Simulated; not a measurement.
## Molecular dynamics of AlN₂H₅ (part 1 of 5)

System: AlN₂H₅.
Method: RKS PBE0-D4/def2-SVP.

It belongs to a series of runs on one base structure; here: dynamics from the start. Figures and captions count atoms from 1; the log counts them from 0 in places.

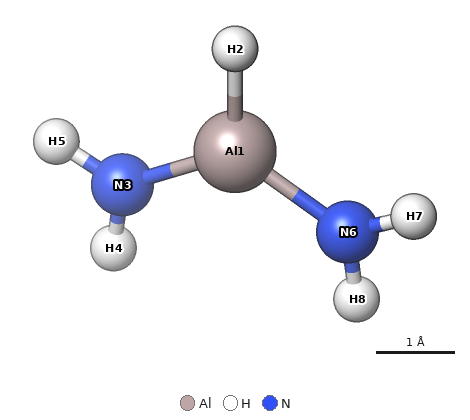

The input geometry (ball-and-stick view, seen at a tilt; atoms are numbered from 1 in the order of the input). Sticks mark near contacts. Bond lengths as drawn: Al–H 1.58 Å, Al–N 1.78 Å and H–N 1.01 Å.

### Input file
```yaml
crystal:
  periodic: [false, false, false]
  atoms:
    - { symbol: Al, position_ang: [-0.002437, 0.036201, -0.059487] }
    - { symbol: H, position_ang: [-0.009256, 0.131811, 1.521818] }
    - { symbol: "N", position_ang: [1.538173, 0.110426, -0.938345] }
    - { symbol: H, position_ang: [1.665632, 0.059642, -1.942267] }
    - { symbol: H, position_ang: [2.438928, 0.2132, -0.485527] }
    - { symbol: "N", position_ang: [-1.535773, -0.144151, -0.935687] }
    - { symbol: H, position_ang: [-2.440256, -0.191815, -0.481105] }
    - { symbol: H, position_ang: [-1.655011, -0.215315, -1.9394] }
basis:
  gaussian: { orbitals: def2-SVP }
hamiltonian:
  xc: pbe0
  dispersion: d4
md:
  timestep: 0.25
  n_steps: 150
  ensemble: nve
  temperature: 1000.0
  initial_velocities: maxwell_boltzmann
  seed: 771466
```

Launched with:
```bash
dft run input.yaml --threads 1 --pin off --max-ram 2048MiB --backend cpu --events-out ev --progress --plain --runs-dir out
```

### Log
```
Engine: dft, x86_64-unknown-linux-gnu
Functional definition: PBE0
  parameter a = 0.25
  parameter kappa = 0.804
  parameter beta = 0.06672455060314922
  exchange = (1 - a)*pbe_x(kappa = kappa, mu = beta*pi^2/3) + a*exact_x
  correlation = pbe_c(beta = beta)
757 factors; integrals over basis functions are off by at most 5.8e-4 eV
mean field evaluation 1: about -9638.1987 eV, gradient 7.4e1 eV
mean field evaluation 2: about -9624.7091 eV, gradient 1.0e2 eV
mean field evaluation 4: about -9649.0985 eV, gradient 1.1e0 eV
mean field evaluation 8: about -9649.1005 eV, gradient 5.9e-3 eV
mean field -9649.10054950 eV, -354.5979047988 hartree, gradient 5.5e-5 eV, S^2 0.000000; 0 other end points of the search recorded, 0 dependent functions left out
the calculation of the forces begins
reference -9649.10057764 eV, -354.5979058332 hartree; 16, 16 occupied and 55, 55 virtual orbitals, 757 factors
md step     0: t =     0.00 fs  T =  1000.0 K  F+E_penalty+E_count = -9649.19035945 eV  E_kin = 0.775560 eV  conserved = -9648.41479946 eV  (22 SCF iters)
these checks for a lower state are left out or cut short: starts, cluster_reference, orbital_swaps, neighbouring_geometries, increment
757 factors; integrals over basis functions are off by at most 6.1e-4 eV
mean field evaluation 16: about -9649.0968 eV, gradient 8.5e-6 eV
mean field -9649.09677763 eV, -354.5977661854 hartree, gradient 1.6e-5 eV, S^2 0.000000; 0 other end points of the search recorded, 0 dependent functions left out
the calculation of the forces begins
reference -9649.09680584 eV, -354.5977672220 hartree; 16, 16 occupied and 55, 55 virtual orbitals, 757 factors
md step     1: t =     0.25 fs  T =   995.1 K  F+E_penalty+E_count = -9649.18656159 eV  E_kin = 0.771786 eV  conserved = -9648.41477603 eV  (23 SCF iters)
[... from here on the SCF iterations and repeated set-up lines of each step are left out, up to the last step ...]
md step     2: t =     0.50 fs  T =   981.1 K  F+E_penalty+E_count = -9649.17562539 eV  E_kin = 0.760906 eV  conserved = -9648.41471941 eV  (22 SCF iters)
md step     3: t =     0.75 fs  T =   959.0 K  F+E_penalty+E_count = -9649.15843642 eV  E_kin = 0.743798 eV  conserved = -9648.41463841 eV  (22 SCF iters)
md step     4: t =     1.00 fs  T =   930.6 K  F+E_penalty+E_count = -9649.13627640 eV  E_kin = 0.721734 eV  conserved = -9648.41454274 eV  (23 SCF iters)
md step     5: t =     1.25 fs  T =   897.7 K  F+E_penalty+E_count = -9649.11067217 eV  E_kin = 0.696231 eV  conserved = -9648.41444165 eV  (23 SCF iters)
md step     6: t =     1.50 fs  T =   862.5 K  F+E_penalty+E_count = -9649.08324902 eV  E_kin = 0.668906 eV  conserved = -9648.41434276 eV  (22 SCF iters)
md step     7: t =     1.75 fs  T =   826.9 K  F+E_penalty+E_count = -9649.05560136 eV  E_kin = 0.641348 eV  conserved = -9648.41425288 eV  (23 SCF iters)
md step     8: t =     2.00 fs  T =   793.0 K  F+E_penalty+E_count = -9649.02918264 eV  E_kin = 0.615005 eV  conserved = -9648.41417726 eV  (23 SCF iters)
md step     9: t =     2.25 fs  T =   762.2 K  F+E_penalty+E_count = -9649.00521856 eV  E_kin = 0.591099 eV  conserved = -9648.41411977 eV  (23 SCF iters)
md step    10: t =     2.50 fs  T =   735.7 K  F+E_penalty+E_count = -9648.98464193 eV  E_kin = 0.570559 eV  conserved = -9648.41408308 eV  (23 SCF iters)
md step    11: t =     2.75 fs  T =   714.3 K  F+E_penalty+E_count = -9648.96804791 eV  E_kin = 0.553979 eV  conserved = -9648.41406882 eV  (24 SCF iters)
md step    12: t =     3.00 fs  T =   698.3 K  F+E_penalty+E_count = -9648.95566824 eV  E_kin = 0.541591 eV  conserved = -9648.41407727 eV  (24 SCF iters)
md step    13: t =     3.25 fs  T =   687.6 K  F+E_penalty+E_count = -9648.94736546 eV  E_kin = 0.533258 eV  conserved = -9648.41410771 eV  (24 SCF iters)
md step    14: t =     3.50 fs  T =   681.4 K  F+E_penalty+E_count = -9648.94264680 eV  E_kin = 0.528489 eV  conserved = -9648.41415807 eV  (23 SCF iters)
md step    15: t =     3.75 fs  T =   678.8 K  F+E_penalty+E_count = -9648.94070066 eV  E_kin = 0.526476 eV  conserved = -9648.41422474 eV  (24 SCF iters)
md step    16: t =     4.00 fs  T =   678.4 K  F+E_penalty+E_count = -9648.94045788 eV  E_kin = 0.526155 eV  conserved = -9648.41430239 eV  (24 SCF iters)
md step    17: t =     4.25 fs  T =   678.6 K  F+E_penalty+E_count = -9648.94067999 eV  E_kin = 0.526296 eV  conserved = -9648.41438409 eV  (24 SCF iters)
md step    18: t =     4.50 fs  T =   677.7 K  F+E_penalty+E_count = -9648.94007392 eV  E_kin = 0.525613 eV  conserved = -9648.41446122 eV  (23 SCF iters)
md step    19: t =     4.75 fs  T =   674.2 K  F+E_penalty+E_count = -9648.93743035 eV  E_kin = 0.522906 eV  conserved = -9648.41452411 eV  (23 SCF iters)
md step    20: t =     5.00 fs  T =   666.9 K  F+E_penalty+E_count = -9648.93177646 eV  E_kin = 0.517213 eV  conserved = -9648.41456305 eV  (24 SCF iters)
md step    21: t =     5.25 fs  T =   655.0 K  F+E_penalty+E_count = -9648.92252706 eV  E_kin = 0.507957 eV  conserved = -9648.41456973 eV  (24 SCF iters)
md step    22: t =     5.50 fs  T =   638.3 K  F+E_penalty+E_count = -9648.90961158 eV  E_kin = 0.495073 eV  conserved = -9648.41453907 eV  (23 SCF iters)
md step    23: t =     5.75 fs  T =   617.7 K  F+E_penalty+E_count = -9648.89354875 eV  E_kin = 0.479078 eV  conserved = -9648.41447077 eV  (24 SCF iters)
md step    24: t =     6.00 fs  T =   594.5 K  F+E_penalty+E_count = -9648.87544260 eV  E_kin = 0.461071 eV  conserved = -9648.41437123 eV  (23 SCF iters)
md step    25: t =     6.25 fs  T =   570.7 K  F+E_penalty+E_count = -9648.85687867 eV  E_kin = 0.442625 eV  conserved = -9648.41425319 eV  (23 SCF iters)
md step    26: t =     6.50 fs  T =   548.7 K  F+E_penalty+E_count = -9648.83972026 eV  E_kin = 0.425585 eV  conserved = -9648.41413480 eV  (24 SCF iters)
md step    27: t =     6.75 fs  T =   531.0 K  F+E_penalty+E_count = -9648.82582567 eV  E_kin = 0.411789 eV  conserved = -9648.41403633 eV  (24 SCF iters)
md step    28: t =     7.00 fs  T =   519.3 K  F+E_penalty+E_count = -9648.81673416 eV  E_kin = 0.402758 eV  conserved = -9648.41397587 eV  (24 SCF iters)
md step    29: t =     7.25 fs  T =   515.0 K  F+E_penalty+E_count = -9648.81338511 eV  E_kin = 0.399419 eV  conserved = -9648.41396587 eV  (24 SCF iters)
md step    30: t =     7.50 fs  T =   518.2 K  F+E_penalty+E_count = -9648.81593156 eV  E_kin = 0.401922 eV  conserved = -9648.41400911 eV  (23 SCF iters)
md step    31: t =     7.75 fs  T =   528.1 K  F+E_penalty+E_count = -9648.82369578 eV  E_kin = 0.409597 eV  conserved = -9648.41409847 eV  (24 SCF iters)
md step    32: t =     8.00 fs  T =   542.9 K  F+E_penalty+E_count = -9648.83527557 eV  E_kin = 0.421057 eV  conserved = -9648.41421895 eV  (23 SCF iters)
md step    33: t =     8.25 fs  T =   560.1 K  F+E_penalty+E_count = -9648.84877461 eV  E_kin = 0.434423 eV  conserved = -9648.41435113 eV  (23 SCF iters)
md step    34: t =     8.50 fs  T =   577.2 K  F+E_penalty+E_count = -9648.86210250 eV  E_kin = 0.447627 eV  conserved = -9648.41447528 eV  (24 SCF iters)
md step    35: t =     8.75 fs  T =   591.5 K  F+E_penalty+E_count = -9648.87328082 eV  E_kin = 0.458706 eV  conserved = -9648.41457520 eV  (24 SCF iters)
md step    36: t =     9.00 fs  T =   600.9 K  F+E_penalty+E_count = -9648.88069812 eV  E_kin = 0.466058 eV  conserved = -9648.41464037 eV  (24 SCF iters)
md step    37: t =     9.25 fs  T =   604.2 K  F+E_penalty+E_count = -9648.88327898 eV  E_kin = 0.468612 eV  conserved = -9648.41466659 eV  (23 SCF iters)
md step    38: t =     9.50 fs  T =   600.7 K  F+E_penalty+E_count = -9648.88055610 eV  E_kin = 0.465901 eV  conserved = -9648.41465543 eV  (23 SCF iters)
md step    39: t =     9.75 fs  T =   590.6 K  F+E_penalty+E_count = -9648.87265423 eV  E_kin = 0.458042 eV  conserved = -9648.41461239 eV  (24 SCF iters)
md step    40: t =    10.00 fs  T =   574.6 K  F+E_penalty+E_count = -9648.86020876 eV  E_kin = 0.445663 eV  conserved = -9648.41454551 eV  (24 SCF iters)
md step    41: t =    10.25 fs  T =   554.2 K  F+E_penalty+E_count = -9648.84424364 eV  E_kin = 0.429780 eV  conserved = -9648.41446363 eV  (24 SCF iters)
md step    42: t =    10.50 fs  T =   530.8 K  F+E_penalty+E_count = -9648.82603295 eV  E_kin = 0.411658 eV  conserved = -9648.41437540 eV  (23 SCF iters)
md step    43: t =    10.75 fs  T =   506.3 K  F+E_penalty+E_count = -9648.80696349 eV  E_kin = 0.392675 eV  conserved = -9648.41428858 eV  (24 SCF iters)
md step    44: t =    11.00 fs  T =   482.5 K  F+E_penalty+E_count = -9648.78841010 eV  E_kin = 0.374200 eV  conserved = -9648.41420967 eV  (24 SCF iters)
md step    45: t =    11.25 fs  T =   460.9 K  F+E_penalty+E_count = -9648.77162945 eV  E_kin = 0.357486 eV  conserved = -9648.41414385 eV  (24 SCF iters)
md step    46: t =    11.50 fs  T =   443.0 K  F+E_penalty+E_count = -9648.75767427 eV  E_kin = 0.343579 eV  conserved = -9648.41409493 eV  (24 SCF iters)
md step    47: t =    11.75 fs  T =   429.7 K  F+E_penalty+E_count = -9648.74732824 eV  E_kin = 0.333262 eV  conserved = -9648.41406576 eV  (24 SCF iters)
md step    48: t =    12.00 fs  T =   421.6 K  F+E_penalty+E_count = -9648.74105925 eV  E_kin = 0.327001 eV  conserved = -9648.41405803 eV  (24 SCF iters)
md step    49: t =    12.25 fs  T =   418.9 K  F+E_penalty+E_count = -9648.73899123 eV  E_kin = 0.324919 eV  conserved = -9648.41407240 eV  (23 SCF iters)
md step    50: t =    12.50 fs  T =   421.4 K  F+E_penalty+E_count = -9648.74089404 eV  E_kin = 0.326786 eV  conserved = -9648.41410841 eV  (24 SCF iters)
md step    51: t =    12.75 fs  T =   428.1 K  F+E_penalty+E_count = -9648.74619251 eV  E_kin = 0.332028 eV  conserved = -9648.41416433 eV  (24 SCF iters)
md step    52: t =    13.00 fs  T =   438.1 K  F+E_penalty+E_count = -9648.75399715 eV  E_kin = 0.339760 eV  conserved = -9648.41423705 eV  (24 SCF iters)
md step    53: t =    13.25 fs  T =   449.8 K  F+E_penalty+E_count = -9648.76315868 eV  E_kin = 0.348837 eV  conserved = -9648.41432147 eV  (24 SCF iters)
md step    54: t =    13.50 fs  T =   461.5 K  F+E_penalty+E_count = -9648.77235079 eV  E_kin = 0.357940 eV  conserved = -9648.41441095 eV  (24 SCF iters)
md step    55: t =    13.75 fs  T =   471.5 K  F+E_penalty+E_count = -9648.78018035 eV  E_kin = 0.365683 eV  conserved = -9648.41449694 eV  (24 SCF iters)
md step    56: t =    14.00 fs  T =   478.0 K  F+E_penalty+E_count = -9648.78532506 eV  E_kin = 0.370755 eV  conserved = -9648.41456968 eV  (24 SCF iters)
md step    57: t =    14.25 fs  T =   479.7 K  F+E_penalty+E_count = -9648.78669006 eV  E_kin = 0.372071 eV  conserved = -9648.41461870 eV  (24 SCF iters)
md step    58: t =    14.50 fs  T =   475.7 K  F+E_penalty+E_count = -9648.78357069 eV  E_kin = 0.368936 eV  conserved = -9648.41463445 eV  (24 SCF iters)
md step    59: t =    14.75 fs  T =   465.7 K  F+E_penalty+E_count = -9648.77579806 eV  E_kin = 0.361188 eV  conserved = -9648.41461016 eV  (23 SCF iters)
md step    60: t =    15.00 fs  T =   450.4 K  F+E_penalty+E_count = -9648.76383899 eV  E_kin = 0.349295 eV  conserved = -9648.41454376 eV  (24 SCF iters)
md step    61: t =    15.25 fs  T =   431.1 K  F+E_penalty+E_count = -9648.74881920 eV  E_kin = 0.334379 eV  conserved = -9648.41443985 eV  (24 SCF iters)
md step    62: t =    15.50 fs  T =   410.2 K  F+E_penalty+E_count = -9648.73244384 eV  E_kin = 0.318134 eV  conserved = -9648.41431029 eV  (23 SCF iters)
md step    63: t =    15.75 fs  T =   390.2 K  F+E_penalty+E_count = -9648.71680576 eV  E_kin = 0.302632 eV  conserved = -9648.41417328 eV  (24 SCF iters)
md step    64: t =    16.00 fs  T =   374.0 K  F+E_penalty+E_count = -9648.70409766 eV  E_kin = 0.290047 eV  conserved = -9648.41405064 eV  (23 SCF iters)
md step    65: t =    16.25 fs  T =   364.0 K  F+E_penalty+E_count = -9648.69627175 eV  E_kin = 0.282308 eV  conserved = -9648.41396329 eV  (21 SCF iters)
md step    66: t =    16.50 fs  T =   362.0 K  F+E_penalty+E_count = -9648.69471466 eV  E_kin = 0.280788 eV  conserved = -9648.41392681 eV  (21 SCF iters)
md step    67: t =    16.75 fs  T =   368.8 K  F+E_penalty+E_count = -9648.70000843 eV  E_kin = 0.286061 eV  conserved = -9648.41394732 eV  (21 SCF iters)
md step    68: t =    17.00 fs  T =   384.0 K  F+E_penalty+E_count = -9648.71183510 eV  E_kin = 0.297815 eV  conserved = -9648.41402028 eV  (21 SCF iters)
md step    69: t =    17.25 fs  T =   406.0 K  F+E_penalty+E_count = -9648.72904474 eV  E_kin = 0.314913 eV  conserved = -9648.41413201 eV  (21 SCF iters)
md step    70: t =    17.50 fs  T =   432.7 K  F+E_penalty+E_count = -9648.74986628 eV  E_kin = 0.335603 eV  conserved = -9648.41426316 eV  (24 SCF iters)
md step    71: t =    17.75 fs  T =   461.4 K  F+E_penalty+E_count = -9648.77220730 eV  E_kin = 0.357814 eV  conserved = -9648.41439310 eV  (23 SCF iters)
md step    72: t =    18.00 fs  T =   489.3 K  F+E_penalty+E_count = -9648.79397527 eV  E_kin = 0.379471 eV  conserved = -9648.41450458 eV  (23 SCF iters)
md step    73: t =    18.25 fs  T =   514.2 K  F+E_penalty+E_count = -9648.81335512 eV  E_kin = 0.398770 eV  conserved = -9648.41458480 eV  (24 SCF iters)
md step    74: t =    18.50 fs  T =   534.3 K  F+E_penalty+E_count = -9648.82900818 eV  E_kin = 0.414380 eV  conserved = -9648.41462814 eV  (24 SCF iters)
md step    75: t =    18.75 fs  T =   548.7 K  F+E_penalty+E_count = -9648.84017107 eV  E_kin = 0.425536 eV  conserved = -9648.41463460 eV  (23 SCF iters)
md step    76: t =    19.00 fs  T =   557.1 K  F+E_penalty+E_count = -9648.84666540 eV  E_kin = 0.432057 eV  conserved = -9648.41460841 eV  (23 SCF iters)
md step    77: t =    19.25 fs  T =   560.0 K  F+E_penalty+E_count = -9648.84883782 eV  E_kin = 0.434281 eV  conserved = -9648.41455653 eV  (24 SCF iters)
md step    78: t =    19.50 fs  T =   558.3 K  F+E_penalty+E_count = -9648.84745494 eV  E_kin = 0.432968 eV  conserved = -9648.41448706 eV  (24 SCF iters)
md step    79: t =    19.75 fs  T =   553.4 K  F+E_penalty+E_count = -9648.84357667 eV  E_kin = 0.429168 eV  conserved = -9648.41440840 eV  (23 SCF iters)
md step    80: t =    20.00 fs  T =   546.8 K  F+E_penalty+E_count = -9648.83842472 eV  E_kin = 0.424097 eV  conserved = -9648.41432817 eV  (24 SCF iters)
md step    81: t =    20.25 fs  T =   540.3 K  F+E_penalty+E_count = -9648.83325899 eV  E_kin = 0.419006 eV  conserved = -9648.41425311 eV  (23 SCF iters)
md step    82: t =    20.50 fs  T =   535.2 K  F+E_penalty+E_count = -9648.82926695 eV  E_kin = 0.415079 eV  conserved = -9648.41418833 eV  (24 SCF iters)
md step    83: t =    20.75 fs  T =   532.9 K  F+E_penalty+E_count = -9648.82747229 eV  E_kin = 0.413333 eV  conserved = -9648.41413943 eV  (24 SCF iters)
md step    84: t =    21.00 fs  T =   534.5 K  F+E_penalty+E_count = -9648.82865600 eV  E_kin = 0.414547 eV  conserved = -9648.41410944 eV  (24 SCF iters)
md step    85: t =    21.25 fs  T =   540.5 K  F+E_penalty+E_count = -9648.83329992 eV  E_kin = 0.419199 eV  conserved = -9648.41410065 eV  (24 SCF iters)
md step    86: t =    21.50 fs  T =   551.1 K  F+E_penalty+E_count = -9648.84154634 eV  E_kin = 0.427432 eV  conserved = -9648.41411448 eV  (24 SCF iters)
md step    87: t =    21.75 fs  T =   566.1 K  F+E_penalty+E_count = -9648.85317646 eV  E_kin = 0.439025 eV  conserved = -9648.41415149 eV  (23 SCF iters)
md step    88: t =    22.00 fs  T =   584.6 K  F+E_penalty+E_count = -9648.86760756 eV  E_kin = 0.453398 eV  conserved = -9648.41420953 eV  (24 SCF iters)
md step    89: t =    22.25 fs  T =   605.5 K  F+E_penalty+E_count = -9648.88391735 eV  E_kin = 0.469631 eV  conserved = -9648.41428630 eV  (24 SCF iters)
md step    90: t =    22.50 fs  T =   627.3 K  F+E_penalty+E_count = -9648.90088947 eV  E_kin = 0.486512 eV  conserved = -9648.41437725 eV  (23 SCF iters)
md step    91: t =    22.75 fs  T =   648.1 K  F+E_penalty+E_count = -9648.91708970 eV  E_kin = 0.502614 eV  conserved = -9648.41447594 eV  (23 SCF iters)
md step    92: t =    23.00 fs  T =   665.8 K  F+E_penalty+E_count = -9648.93097158 eV  E_kin = 0.516397 eV  conserved = -9648.41457408 eV  (23 SCF iters)
md step    93: t =    23.25 fs  T =   678.7 K  F+E_penalty+E_count = -9648.94101056 eV  E_kin = 0.526349 eV  conserved = -9648.41466191 eV  (23 SCF iters)
md step    94: t =    23.50 fs  T =   684.8 K  F+E_penalty+E_count = -9648.94586038 eV  E_kin = 0.531132 eV  conserved = -9648.41472866 eV  (24 SCF iters)
md step    95: t =    23.75 fs  T =   683.1 K  F+E_penalty+E_count = -9648.94452037 eV  E_kin = 0.529756 eV  conserved = -9648.41476409 eV  (24 SCF iters)
md step    96: t =    24.00 fs  T =   672.7 K  F+E_penalty+E_count = -9648.93649309 eV  E_kin = 0.521733 eV  conserved = -9648.41476030 eV  (23 SCF iters)
md step    97: t =    24.25 fs  T =   654.0 K  F+E_penalty+E_count = -9648.92190537 eV  E_kin = 0.507192 eV  conserved = -9648.41471299 eV  (24 SCF iters)
md step    98: t =    24.50 fs  T =   627.9 K  F+E_penalty+E_count = -9648.90156548 eV  E_kin = 0.486941 eV  conserved = -9648.41462444 eV  (24 SCF iters)
md step    99: t =    24.75 fs  T =   596.2 K  F+E_penalty+E_count = -9648.87692555 eV  E_kin = 0.462422 eV  conserved = -9648.41450327 eV  (23 SCF iters)
md step   100: t =    25.00 fs  T =   561.6 K  F+E_penalty+E_count = -9648.84993899 eV  E_kin = 0.435574 eV  conserved = -9648.41436461 eV  (24 SCF iters)
md step   101: t =    25.25 fs  T =   526.8 K  F+E_penalty+E_count = -9648.82281770 eV  E_kin = 0.408589 eV  conserved = -9648.41422862 eV  (23 SCF iters)
md step   102: t =    25.50 fs  T =   494.6 K  F+E_penalty+E_count = -9648.79772041 eV  E_kin = 0.383604 eV  conserved = -9648.41411595 eV  (24 SCF iters)
md step   103: t =    25.75 fs  T =   467.3 K  F+E_penalty+E_count = -9648.77643081 eV  E_kin = 0.362387 eV  conserved = -9648.41404384 eV  (23 SCF iters)
```

The PBE0-D4/def2-SVP dynamics run behind this (8 atoms in its input) took 5 min (wall time) on one thread of AMD EPYC 7R43 (Zen 3), with a peak memory of 0.14 GiB. The host was shared, and the program was a development build.
